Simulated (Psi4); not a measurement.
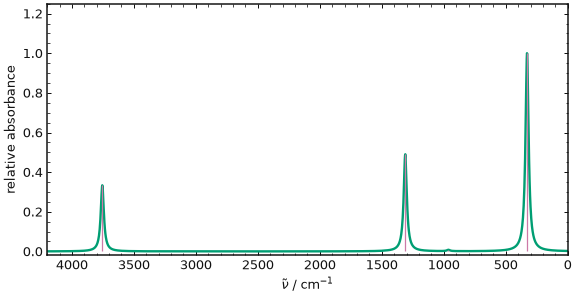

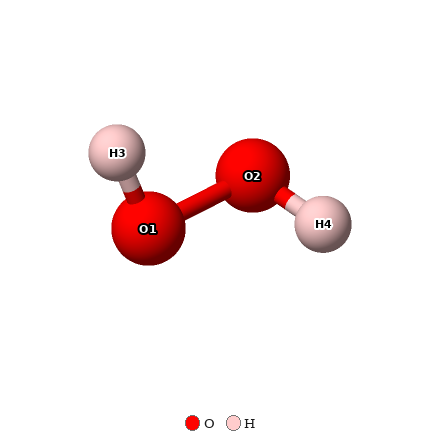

Infrared spectrum of H₂O₂, SMILES OO. Unscaled harmonic wavenumbers and double-harmonic intensities, B3LYP/def2-SVP (dispersion D3(BJ)) with Psi4 1.11, at a geometry relaxed at this level, isolated molecule. Modes within 2 cm⁻¹ of each other count as one line, with their intensities summed. Lorentzian lines of 30 cm⁻¹ full width. Close modes add up in the curve.

**Which lines are the most intense?**

327.8 cm⁻¹ (202.8 km/mol), 1310.6 cm⁻¹ (99.2 km/mol) and 3754.8 cm⁻¹ (67.5 km/mol).

**List the modes.**

| cm⁻¹ | km/mol |
| --- | --- |
| 327.8 | 202.8 |
| 962.2 | 1.4 |
| 1310.6 | 99.2 |
| 1459.6 | 0.1 |
| 3754.8 (×2) | 67.5 |

Caveats: double-zeta basis.

Time and hardware: the Psi4 run behind this (4 atoms in its input) took 50 s on one thread of Intel Xeon Platinum 8488C (Sapphire Rapids). The command was `psi4 -n 1 calc.in calc.out`. The host was shared, so the time is rough.
